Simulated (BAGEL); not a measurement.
# [PH4]+ (phosphonium): CASPT2(8,8)/cc-pVTZ (density fitting with cc-pvqz-jkfit)

What is the vertical singlet–triplet gap of [PH4]+ (phosphonium) at CASPT2(8,8)/cc-pVTZ (density fitting with cc-pvqz-jkfit)? 

The results are computed with BAGEL 1.2.2.

3 further runs of the same task are left out: 2 that didn't finish, 1 set aside as unsound or not needed.

**1. The structure to begin with**

[PH4]+ has 5 atoms, charge +1, and is taken as a singlet. SMILES: `[PH4+]`. The shape is that of a GFN2-xTB optimisation.

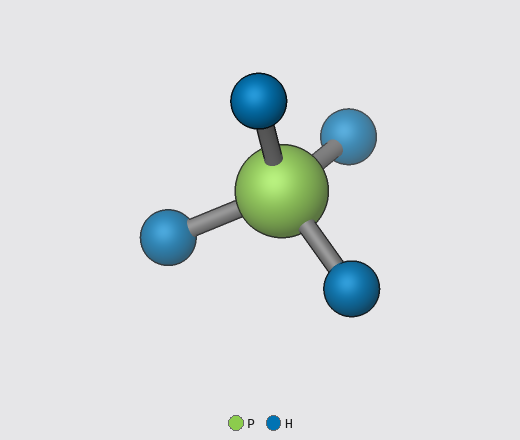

Viewed from a chosen angle; phosphorus green, hydrogen blue.

**2. A single-point energy at CASPT2(8,8)/cc-pVTZ (density fitting with cc-pvqz-jkfit)**

input.json

```json
{ "bagel": [

{
  "title": "molecule",
  "basis": "cc-pvtz.json",
  "df_basis": "cc-pvqz-jkfit",
  "angstrom": true,
  "geometry": [
    { "atom": "P", "xyz": [   -0.000020,    0.000000,    0.000050 ] },
    { "atom": "H", "xyz": [    1.357460,   -0.061330,    0.210450 ] },
    { "atom": "H", "xyz": [   -0.617320,   -1.016050,    0.691010 ] },
    { "atom": "H", "xyz": [   -0.261860,   -0.133750,   -1.343340 ] },
    { "atom": "H", "xyz": [   -0.478250,    1.211140,    0.441830 ] }
  ]
},
{ "title": "hf", "charge": 1 },
{ "title": "casscf", "nstate": 1, "nact": 8, "nclosed": 5, "charge": 1, "maxiter": 200, "natocc": true },
{ "title": "print", "file": "orbitals.molden", "orbitals": true },
{ "title": "smith", "method": "caspt2", "ms": true, "xms": true, "sssr": true, "shift": 0.0, "ncore": 5 }

]}
```

The basis set cc-pVTZ is read from a file made from the Basis Set Exchange's data (not shown).

Run with:

```bash
$ BAGEL_NUM_THREADS=1 BAGEL input.json > input.out
```

Log:

```text
* using 1 threads per process

  ===============================================================
  ===============================================================

  *** Geometry ***

  { "atom" : "P", "xyz" : [     -0.000038,      0.000000,      0.000094 ] },
  { "atom" : "H", "xyz" : [      2.565228,     -0.115897,      0.397693 ] },
  { "atom" : "H", "xyz" : [     -1.166566,     -1.920056,      1.305820 ] },
  { "atom" : "H", "xyz" : [     -0.494844,     -0.252751,     -2.538545 ] },
  { "atom" : "H", "xyz" : [     -0.903762,      2.288723,      0.834938 ] },

  Number of auxiliary basis functions:      352

  Since a DF basis is specified, we compute 2- and 3-index integrals:
    o Being stored without compression. Storage requirement is 0.023 GB

  Number of basis functions:       90
  Number of electrons      :       19

    * METHOD: MOLECULE                             0.11

  *** RHF ***

  === Nuclear Repulsion ===
    24.5037951433

      * DIIS with orbital gradients will be used.

  === RHF iteration (cc-pvtz.json) ===
      0       -342.73984273          0.01143367           0.02
      1       -342.79924458          0.00404719           0.02
      2       -342.80595421          0.00048071           0.02
      3       -342.80604237          0.00008108           0.02
      4       -342.80604640          0.00001322           0.02
      5       -342.80604647          0.00000146           0.02
      6       -342.80604647          0.00000016           0.02
      7       -342.80604647          0.00000003           0.02
      8       -342.80604647          0.00000001           0.02
    * SCF iteration converged.

    * Permanent dipole moment:
           (    0.000033,     0.000019,    -0.000002) a.u.

    * METHOD: HF                                   0.25

  ---------------------------
      CASSCF calculation
  ---------------------------

    * nstate   :      1
    * nclosed  :      5
    * nact     :      8
    * nvirt    :     77
  === CASSCF iteration (cc-pvtz.json) ===

    * Using the second-order algorithm

      0  0      -342.81985965     1.21e-03      0.06

      1  0      -342.85103999     2.08e-03      0.22

      2  0      -342.86309066     5.19e-04      0.20

[... 41 lines of this table left out ...]

     24  0      -342.86648303     7.48e-09      0.19

    * Second-order optimization converged. *

     guess   0:   closed 1111....             open ........

  === FCI iteration ===

      0  0      -342.80539323     4.50e-03      0.00
      1  0      -342.86394931     1.17e-03      0.00
      2  0      -342.86639542     2.39e-04      0.00
      3  0      -342.86648037     4.17e-05      0.00
      4  0      -342.86648291     8.21e-06      0.00
      5  0      -342.86648302     1.86e-06      0.00
[... 5 lines of this table left out ...]
     11  0      -342.86648303     1.08e-10      0.00
     12  0 *    -342.86648303     1.79e-11      0.00

     * ci vector, state   0, <S^2> = -0.0000
       2222....     0.9810022932
       22.2..2.    -0.0552416945
       222..2..    -0.0535939561

    * METHOD: CASSCF                               5.34

    * METHOD: PRINT                                0.02

  === SMITH program ===

    * freezing 5 orbitals

    * Approximate memory requirement for SMITH calulation per MPI process:
      o Storage requirement for T-amplitude, lambda, and residual is 0.01 GB
      o Storage requirement for MO integrals is 0.00 GB
    * Calculating and saving rdm4f

    * Zeroth order energy : state  0       -7.2944110107

    * CASPT2 iteration is performed using redundant basis

      ---- iteration ----

        0    -0.10804953     0.00723753      0.15
        1    -0.10973205     0.00100812      0.15
        2    -0.10978293     0.00013082      0.15
        3    -0.10978342     0.00001791      0.15
        4    -0.10978344     0.00000242      0.15
        5    -0.10978344     0.00000035      0.15

      -------------------

    * CASPT2 energy : state  0     -342.9762664631
        reference weight              0.9627162324

    * METHOD: SMITH                                2.07

  ===============================================================
```

It took 8.1 s on 1 thread of Arm Neoverse V1, shared host; peak memory 0.31 GiB.

**3. The triplet, same level**

calc.json

```json
{ "bagel": [

{
  "title": "molecule",
  "basis": "cc-pvtz.json",
  "df_basis": "cc-pvqz-jkfit",
  "angstrom": true,
  "geometry": [
    { "atom": "P", "xyz": [   -0.000020,    0.000000,    0.000050 ] },
    { "atom": "H", "xyz": [    1.357460,   -0.061330,    0.210450 ] },
    { "atom": "H", "xyz": [   -0.617320,   -1.016050,    0.691010 ] },
    { "atom": "H", "xyz": [   -0.261860,   -0.133750,   -1.343340 ] },
    { "atom": "H", "xyz": [   -0.478250,    1.211140,    0.441830 ] }
  ]
},
{
  "title": "hf",
  "charge": 1
},
{
  "title": "casscf",
  "nstate": 1,
  "nact": 8,
  "nclosed": 5,
  "charge": 1,
  "nspin": 2,
  "maxiter": 200,
  "natocc": true
},
{
  "title": "print",
  "file": "orbitals.molden",
  "orbitals": true
},
{
  "title": "smith",
  "method": "caspt2",
  "ms": true,
  "xms": true,
  "sssr": true,
  "shift": 0.0,
  "ncore": 5
}

]}
```

The basis set cc-pVTZ is read from a file made from the Basis Set Exchange's data (not shown).

Run with:

```bash
$ BAGEL_NUM_THREADS=1 BAGEL calc.json > calc.out
```

Log:

```text
* using 1 threads per process

  ===============================================================
  ===============================================================

  *** Geometry ***

  { "atom" : "P", "xyz" : [     -0.000038,      0.000000,      0.000094 ] },
  { "atom" : "H", "xyz" : [      2.565228,     -0.115897,      0.397693 ] },
  { "atom" : "H", "xyz" : [     -1.166566,     -1.920056,      1.305820 ] },
  { "atom" : "H", "xyz" : [     -0.494844,     -0.252751,     -2.538545 ] },
  { "atom" : "H", "xyz" : [     -0.903762,      2.288723,      0.834938 ] },

  Number of auxiliary basis functions:      352

  Since a DF basis is specified, we compute 2- and 3-index integrals:
    o Being stored without compression. Storage requirement is 0.023 GB

  Number of basis functions:       90
  Number of electrons      :       19

    * METHOD: MOLECULE                             0.12

  *** RHF ***

  === Nuclear Repulsion ===
    24.5037951433

      * DIIS with orbital gradients will be used.

  === RHF iteration (cc-pvtz.json) ===
      0       -342.73984273          0.01143367           0.02
      1       -342.79924458          0.00404719           0.02
      2       -342.80595421          0.00048071           0.02
      3       -342.80604237          0.00008108           0.02
      4       -342.80604640          0.00001322           0.02
      5       -342.80604647          0.00000146           0.02
      6       -342.80604647          0.00000016           0.02
      7       -342.80604647          0.00000003           0.02
      8       -342.80604647          0.00000001           0.02
    * SCF iteration converged.

    * Permanent dipole moment:
           (    0.000033,     0.000019,    -0.000002) a.u.

    * METHOD: HF                                   0.24

  ---------------------------
      CASSCF calculation
  ---------------------------

    * nstate   :      1
    * nclosed  :      5
    * nact     :      8
    * nvirt    :     77
  === CASSCF iteration (cc-pvtz.json) ===

    * Using the second-order algorithm

      0  0      -342.39320107     8.02e-03      0.11

      1  0      -342.44422637     5.24e-03      0.23

      2  0      -342.46882250     2.47e-03      0.23

[... 107 lines of this table left out ...]

     57  0      -342.47900462     8.70e-09      0.19

    * Second-order optimization converged. *

     guess   0:   closed 111.....             open ...11...

  === FCI iteration ===

      0  0      -342.42070398     4.84e-03      0.00
      1  0      -342.47480959     1.43e-03      0.00
      2  0      -342.47849221     4.61e-04      0.00
      3  0      -342.47890095     1.59e-04      0.00
      4  0      -342.47898101     9.25e-05      0.00
      5  0      -342.47900127     3.96e-05      0.00
[... 12 lines of this table left out ...]
     18  0      -342.47900462     1.65e-10      0.00
     19  0 *    -342.47900462     4.74e-11      0.00

     * ci vector, state   0, <S^2> = 2.0000
       222aa...    -0.9731114853
       a222.a..    -0.0829953878
       2.2aa..2     0.0642239575
       22.aa.2.     0.0641743444

    * METHOD: CASSCF                              13.42

    * METHOD: PRINT                                0.02

  === SMITH program ===

    * freezing 5 orbitals

    * Approximate memory requirement for SMITH calulation per MPI process:
      o Storage requirement for T-amplitude, lambda, and residual is 0.01 GB
      o Storage requirement for MO integrals is 0.00 GB
    * Calculating and saving rdm4f

    * Zeroth order energy : state  0       -6.5485488714

    * CASPT2 iteration is performed using redundant basis

      ---- iteration ----

        0    -0.11304899     0.00527470      0.15
        1    -0.11424933     0.00061390      0.15
        2    -0.11428837     0.00009997      0.15
        3    -0.11428890     0.00001196      0.15
        4    -0.11428893     0.00000256      0.15
        5    -0.11428893     0.00000030      0.15

      -------------------

    * CASPT2 energy : state  0     -342.5932935463
        reference weight              0.9531849896

    * METHOD: SMITH                                2.00

  ===============================================================
```

Wall time 16 s (1 thread of Arm Neoverse V1, shared host); peak memory 0.23 GiB.

**4. What came out**

At CASPT2(8,8)/cc-pVTZ (density fitting with cc-pvqz-jkfit), 5 core orbitals frozen:

```
                                        quantity          value
                           singlet: total energy  -342.97627 Eh
                           triplet: total energy  -342.59329 Eh
vertical energy of the triplet above the singlet      10.421 eV
```

At this shape the triplet lies 10.42 eV (1005 kJ/mol) above the singlet.
